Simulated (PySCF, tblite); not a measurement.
# C4H7N: changes of charge, part 2 of 3

tblite 0.8.0 and PySCF 2.14.0. Atoms count from 0.

## Step 7: Harmonic vibrations (C4H7N): PBE0-D3(BJ)/def2-SVP

The job: settings as JSON, then the geometry in Å.

```
{"job": {"xc": "PBE0", "basis": "def2-SVP", "d3": "d3bj", "grid": 2, "kind": "hessian"}, "charge": 0, "multiplicity": 1}
C     -0.531168     1.124403    -0.640470
N      0.708091     1.312233    -0.441554
C      1.239225     0.172834     0.295809
C      0.163539    -0.929742     0.259803
C     -1.111488    -0.154439    -0.093455
H     -1.136626     1.882644    -1.156353
H      1.463814     0.508805     1.324451
H      2.201266    -0.141327    -0.138747
H      0.394469    -1.655848    -0.535065
H      0.086741    -1.490474     1.201848
H     -1.769090    -0.668399    -0.811891
H     -1.733904     0.073912     0.791327
```

Log:

```text
coarse grid: 9752 points
cycle   1  E = -210.9152695033  dE =  5.395e-01  |g| = 3.201e-01  |ddm| = 3.514e+00
cycle   2  E = -210.8903636942  dE =  2.491e-02  |g| = 4.741e-01  |ddm| = 8.950e-01
cycle   3  E = -210.9424665194  dE = -5.210e-02  |g| = 8.678e-02  |ddm| = 5.268e-01
cycle   4  E = -210.9439919787  dE = -1.525e-03  |g| = 3.418e-02  |ddm| = 9.907e-02
cycle   5  E = -210.9442679167  dE = -2.759e-04  |g| = 4.238e-03  |ddm| = 3.652e-02
cycle   6  E = -210.9442716934  dE = -3.777e-06  |g| = 1.285e-03  |ddm| = 6.942e-03
final grid: 93432 points
cycle   7  E = -210.9727532845  dE = -1.846e-05  |g| = 6.607e-03  |ddm| = 2.194e-02
cycle   8  E = -210.9727489245  dE =  4.360e-06  |g| = 7.892e-03  |ddm| = 1.467e-02
cycle   9  E = -210.9727649077  dE = -1.598e-05  |g| = 6.046e-04  |ddm| = 8.097e-03
cycle  10  E = -210.9727649722  dE = -6.452e-08  |g| = 3.448e-04  |ddm| = 8.103e-04
cycle  11  E = -210.9727649983  dE = -2.616e-08  |g| = 4.620e-05  |ddm| = 3.196e-04
cycle  12  E = -210.9727649988  dE = -4.460e-10  |g| = 2.105e-05  |ddm| = 7.789e-05
cycle  13  E = -210.9727649989  dE = -1.030e-10  |g| = 1.553e-06  |ddm| = 2.467e-05
cycle  14  E = -210.9727649989  dE = -4.547e-13  |g| = 7.434e-07  |ddm| = 2.532e-06
converged SCF energy = -210.9727649989

mode    cm-1
  1     134.6
  2     420.5
  3     634.2
  4     803.8
  5     836.7
  6     863.3
  7     899.1
  8     937.5
  9     949.0
 10     999.9
 11    1046.1
 12    1090.5
 13    1165.3
 14    1222.1
 15    1228.4
 16    1292.2
 17    1308.2
 18    1333.0
 19    1347.4
 20    1441.3
 21    1456.5
 22    1477.1
 23    1759.5
 24    3051.9
 25    3053.6
 26    3086.6
 27    3116.0
 28    3120.4
 29    3153.0
 30    3162.4
ZPE 277.475  H(298)-E 291.749  G(298)-E 205.848 kJ/mol  S 288.11 J/(mol K)
```

Wall time 2 min (1 thread of Arm Neoverse V2, shared host); peak memory 1.5 GiB.

Zero-point energy 277.48 kJ/mol (xTB gave 270.49).

## Step 8: Single point (C4H7N): wB97X-D3(BJ)/ma-def2-TZVP

Geometry: PBE0-D3(BJ)/def2-SVP.

Settings changed since step 7:

```diff
@@ -1,2 +1,2 @@
-{"job": {"xc": "PBE0", "basis": "def2-SVP", "d3": "d3bj", "grid": 2, "kind": "hessian"}, "charge": 0, "multiplicity": 1}
+{"job": {"kind": "sp", "xc": "wB97X", "basis": "ma-def2-TZVP", "d3": "d3bj", "grid": 2}, "charge": 0, "multiplicity": 1}
 C     -0.531168     1.124403    -0.640470
```

Log:

```text
coarse grid: 9752 points
cycle   1  E = -211.5334153167  dE =  8.247e-01  |g| = 3.480e-01  |ddm| = 2.455e+00
cycle   2  E = -211.5388756283  dE = -5.460e-03  |g| = 3.814e-01  |ddm| = 6.823e-01
cycle   3  E = -211.5670421451  dE = -2.817e-02  |g| = 4.037e-02  |ddm| = 2.893e-01
cycle   4  E = -211.5675536287  dE = -5.115e-04  |g| = 1.570e-02  |ddm| = 7.102e-02
cycle   5  E = -211.5676246172  dE = -7.099e-05  |g| = 5.109e-03  |ddm| = 2.592e-02
cycle   6  E = -211.5676339685  dE = -9.351e-06  |g| = 1.420e-03  |ddm| = 9.545e-03
final grid: 93432 points
cycle   7  E = -211.5514728424  dE = -4.058e-05  |g| = 2.693e-03  |ddm| = 4.655e-02
cycle   8  E = -211.5514737454  dE = -9.030e-07  |g| = 2.105e-03  |ddm| = 5.346e-03
cycle   9  E = -211.5514746769  dE = -9.315e-07  |g| = 4.019e-04  |ddm| = 1.694e-03
cycle  10  E = -211.5514747091  dE = -3.220e-08  |g| = 2.649e-04  |ddm| = 5.311e-04
cycle  11  E = -211.5514747244  dE = -1.524e-08  |g| = 2.901e-05  |ddm| = 2.721e-04
cycle  12  E = -211.5514747251  dE = -7.172e-10  |g| = 1.374e-05  |ddm| = 1.053e-04
converged SCF energy = -211.5514747251
```

Run time: 11 s. Hardware: 1 thread of Arm Neoverse V2, shared host; peak memory 0.7 GiB.

Orbitals, density, ELF and potential are computed afterwards from the orbital file.

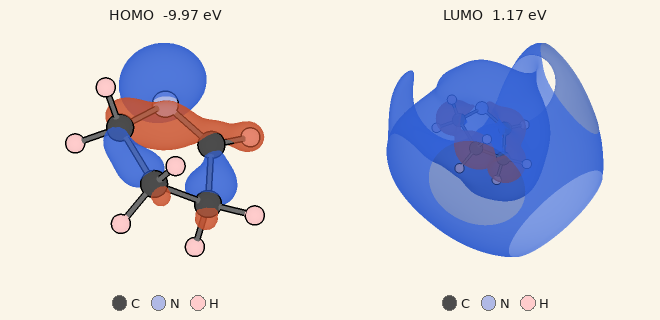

wB97X/ma-def2-TZVP orbitals near the gap, drawn at the value that encloses 70 % of each; the two colours are the two signs. The LUMO is diffuse and is cut off by the edge of the grid.

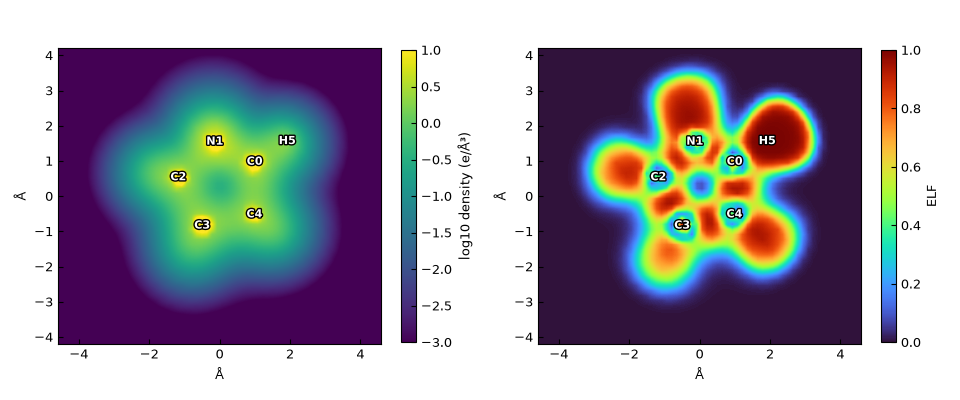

Density (left) and ELF (right) in a plane through or near 6 of the atoms.

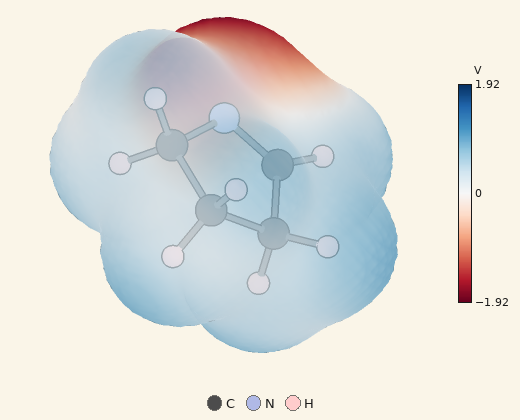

The potential that a unit positive charge feels on the 0.002 e/bohr³ surface, from -1.92 V near N1 to 0.89 V near H5.

## Step 9: Single point (C4H7N+ (doublet)): wB97X-D3(BJ)/ma-def2-TZVP

Geometry: PBE0-D3(BJ)/def2-SVP, that of another charge or spin state.

Settings changed since step 8:

```diff
@@ -1,2 +1,2 @@
-{"job": {"kind": "sp", "xc": "wB97X", "basis": "ma-def2-TZVP", "d3": "d3bj", "grid": 2}, "charge": 0, "multiplicity": 1}
+{"job": {"kind": "sp", "xc": "wB97X", "basis": "ma-def2-TZVP", "d3": "d3bj", "grid": 2}, "charge": 1, "multiplicity": 2}
 C     -0.531168     1.124403    -0.640470
```

Log:

```text
final grid: 93432 points
cycle   1  E = -211.1930696806  dE = -8.629e-11  |g| = 4.870e-06  |ddm| = 1.083e-05
converged SCF energy = -211.1930696806
```

Run time: 49 s. Hardware: 1 thread of Arm Neoverse V2, shared host; peak memory 0.81 GiB.

## Step 10: Optimising the geometry with GFN2-xTB

This step treats C4H7N+ (doublet), labelled `C1=[N+]CCC1` (the label fixes atoms and charge, not where charge and spin sit).

The job: settings as JSON, then the geometry in Å.

```
{"job": {"kind": "relax", "xc": "GFN2-xTB", "basis": "xTB"}, "charge": 1, "multiplicity": 2}
C     -0.514900     1.118300    -0.645800
N      0.697400     1.320900    -0.464600
C      1.256700     0.165200     0.299000
C      0.161000    -0.915100     0.239200
C     -1.114700    -0.158300    -0.082100
H     -1.147600     1.880900    -1.165100
H      1.464200     0.514600     1.313400
H      2.212700    -0.132300    -0.133700
H      0.403500    -1.662700    -0.536300
H      0.077400    -1.493200     1.207200
H     -1.776000    -0.672400    -0.818800
H     -1.742400     0.067200     0.791200
```

Log:

```text
step      E/eV     max force
  0    -395.07376    2.935
  1    -395.26206    1.930
  2    -395.31280    0.716
  3    -395.32792    0.383
  4    -395.33500    0.140
  5    -395.33654    0.121
  6    -395.33891    0.116
  7    -395.34015    0.113
  8    -395.34143    0.090
  9    -395.34222    0.075
 10    -395.34320    0.087
 11    -395.34463    0.127
 12    -395.34675    0.128
 13    -395.34905    0.137
 14    -395.35104    0.128
 15    -395.35304    0.154
 16    -395.35546    0.160
 17    -395.35779    0.124
 18    -395.35982    0.158
 19    -395.36200    0.164
 20    -395.36524    0.198
 21    -395.36987    0.268
 22    -395.37472    0.236
 23    -395.37891    0.161
 24    -395.38117    0.128
 25    -395.38336    0.141
 26    -395.38624    0.215
 27    -395.38885    0.158
 28    -395.39057    0.093
 29    -395.39133    0.071
 30    -395.39171    0.068
 31    -395.39203    0.038
 32    -395.39215    0.030
 33    -395.39224    0.029
 34    -395.39236    0.032
 35    -395.39250    0.038
 36    -395.39264    0.033
 37    -395.39275    0.023
 38    -395.39284    0.021
 39    -395.39291    0.021
 40    -395.39298    0.020
 41    -395.39303    0.019
 42    -395.39308    0.019
 43    -395.39311    0.014
 44    -395.39314    0.011
 45    -395.39315    0.009
```

The steps of the relaxation: (not every step is listed)

| step | energy from step 0 (eV) | largest force (eV/Å) |
| --- | --- | --- |
| 0 | 0.0000 | 2.9350 |
| 1 | -0.1883 | 1.9305 |
| 2 | -0.2390 | 0.7163 |
| 3 | -0.2542 | 0.3834 |
| 4 | -0.2612 | 0.1397 |
| 5 | -0.2628 | 0.1214 |
| 6 | -0.2652 | 0.1159 |
| 7 | -0.2664 | 0.1130 |
| 8 | -0.2677 | 0.0895 |
| 11 | -0.2709 | 0.1273 |
| 14 | -0.2773 | 0.1280 |
| 17 | -0.2840 | 0.1242 |
| 20 | -0.2915 | 0.1985 |
| 23 | -0.3052 | 0.1612 |
| 26 | -0.3125 | 0.2151 |
| 29 | -0.3176 | 0.0709 |
| 32 | -0.3184 | 0.0305 |
| 35 | -0.3187 | 0.0384 |
| 38 | -0.3191 | 0.0210 |
| 40 | -0.3192 | 0.0196 |
| 41 | -0.3193 | 0.0191 |
| 42 | -0.3193 | 0.0185 |
| 43 | -0.3193 | 0.0136 |
| 44 | -0.3194 | 0.0112 |
| 45 | -0.3194 | 0.0092 |

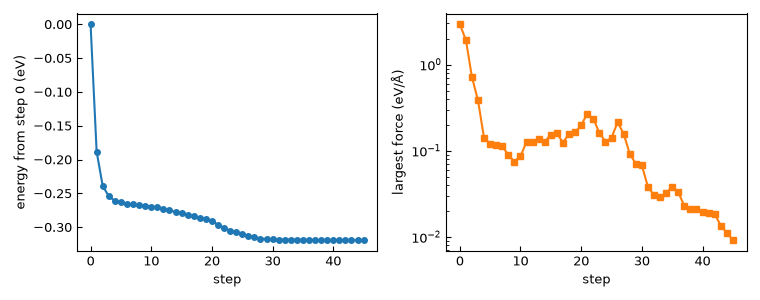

Energy and force, step by step.

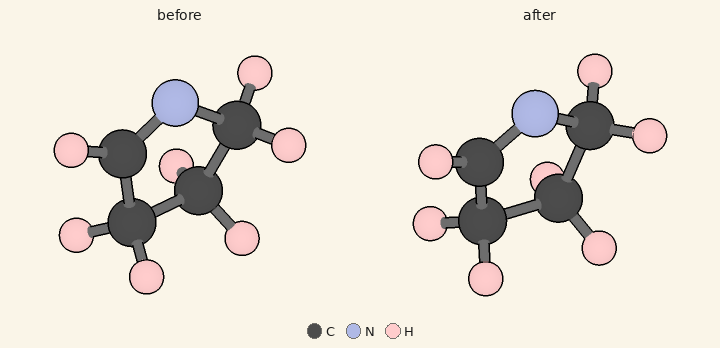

Before and after, at one scale.

Close pairs (by a distance rule), those that changed most:

| bond | before (Å) | after (Å) | change (Å) |
| --- | --- | --- | --- |
| N1–C2 | 1.494 | 1.402 | -0.092 |
| C0–H5 | 1.119 | 1.079 | -0.040 |
| C3–H9 | 1.131 | 1.093 | -0.038 |
| C0–C4 | 1.519 | 1.494 | -0.025 |
| C4–H10 | 1.116 | 1.094 | -0.021 |
| C3–C4 | 1.518 | 1.534 | +0.017 |
| C0–N1 | 1.242 | 1.255 | +0.013 |
| C3–H8 | 1.104 | 1.094 | -0.010 |

The end geometry stands in the next job.

## Step 11: Infrared spectrum with GFN2-xTB

The job: settings as JSON, then the geometry in Å.

```
{"job": {"kind": "ir", "xc": "GFN2-xTB", "basis": "xTB"}, "charge": 1, "multiplicity": 2}
C     -0.582973     1.178142    -0.552609
N      0.648726     1.280131    -0.333928
C      1.270634     0.158206     0.232285
C      0.144429    -0.889298     0.353457
C     -1.095118    -0.183045    -0.211259
H     -1.188728     1.990916    -0.921313
H      1.714847     0.402332     1.209416
H      2.117613    -0.134633    -0.400560
H      0.447211    -1.755682    -0.242712
H     -0.035105    -1.272215     1.361022
H     -1.581504    -0.729667    -1.024976
H     -1.882767    -0.011957     0.534827
```

Log:

```text
mode    cm-1     km/mol
  1     134.2      6.33
  2     385.5      8.85
  3     606.8    257.41
  4     675.3    112.79
  5     709.5     60.39
  6     742.0      5.20
  7     836.0      6.51
  8     912.3      8.01
  9     932.5     62.00
 10     964.1     18.78
 11     993.5      6.18
 12    1018.2     62.91
 13    1035.0      6.84
 14    1052.6      3.95
 15    1087.5      2.54
 16    1151.6    125.53
 17    1183.9     50.15
 18    1214.8      8.69
 19    1254.5     10.20
 20    1327.5     50.06
 21    1341.8    190.82
 22    1385.2    157.96
 23    1621.1     77.81
 24    2862.0     43.42
 25    2892.7     33.91
 26    2926.1     29.95
 27    2936.9     43.34
 28    2961.0     38.96
 29    2981.3     51.33
 30    3095.5     61.85
ZPE 258.520  H(298)-E 273.551  G(298)-E 184.948 kJ/mol  S 297.18 J/(mol K)
```

The strongest bands and the atoms that carry them (share of the mass-weighted mode):

| cm⁻¹ | km/mol | atoms |
| --- | --- | --- |
| 607 | 257.4 | N1 38 %, C2 28 % |
| 675 | 112.8 | H11 24 %, H10 16 %, H5 16 %, C4 12 % |
| 932 | 62.0 | C3 26 %, H6 14 %, C2 14 %, H10 13 % |
| 1018 | 62.9 | H10 20 %, H8 18 %, H11 15 %, H6 12 % |
| 1152 | 125.5 | H5 31 %, C0 16 %, N1 13 %, H9 12 % |
| 1342 | 190.8 | H10 34 %, H11 28 %, H7 15 %, H6 12 % |
| 1385 | 158.0 | H9 47 %, H8 41 % |
| 1621 | 77.8 | C0 47 %, N1 44 % |

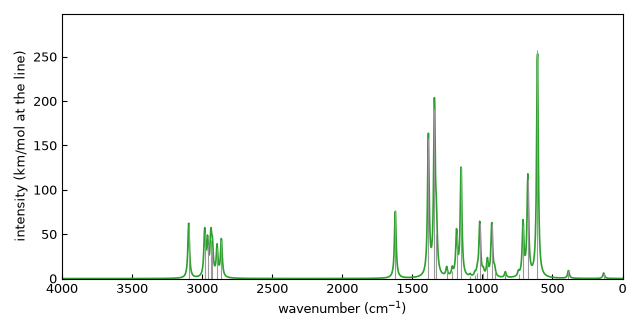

The infrared spectrum from these modes, unscaled. Lines are broadened to a width of 14 cm⁻¹ (Lorentzian).

[end of part 2 of 3]
